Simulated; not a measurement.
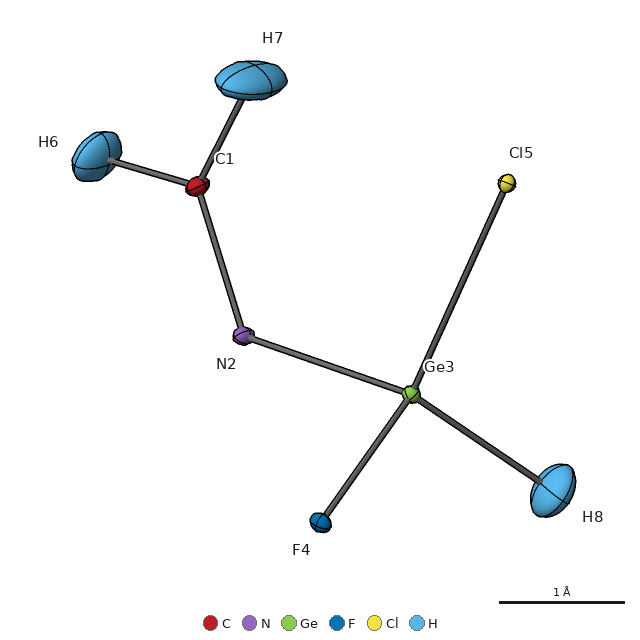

Displacement ellipsoids at the 50 % level, from the internal vibrations of the free molecule (harmonic, no overall translation or rotation; no half-axis is drawn under 0.075 Å). Vibrations computed with RKS PBE0-D4/def2-TZVP. Temperature: 0 K (zero-point motion alone).

Give the displacement parameters, one line for each set of equivalent atoms.

```
atom  U_eq (Å²)   rms amplitudes (Å)
  C1     0.0035  0.037, 0.065, 0.070
  N2     0.0027  0.035, 0.046, 0.069
 Ge3    0.00036  0.017, 0.017, 0.022
  F4     0.0025  0.032, 0.053, 0.060
 Cl5    0.00091  0.019, 0.031, 0.038
  H6     0.0183  0.087, 0.142, 0.164
  H7     0.0276  0.087, 0.146, 0.232
  H8     0.0189  0.088, 0.153, 0.159
```

Timing: the PBE0-D4/def2-TZVP vibrational analysis behind this (8 atoms in its input) took 76 s on 4 threads of Intel Xeon 6975P-C. The host was shared, so the time is rough. The program was a development build.
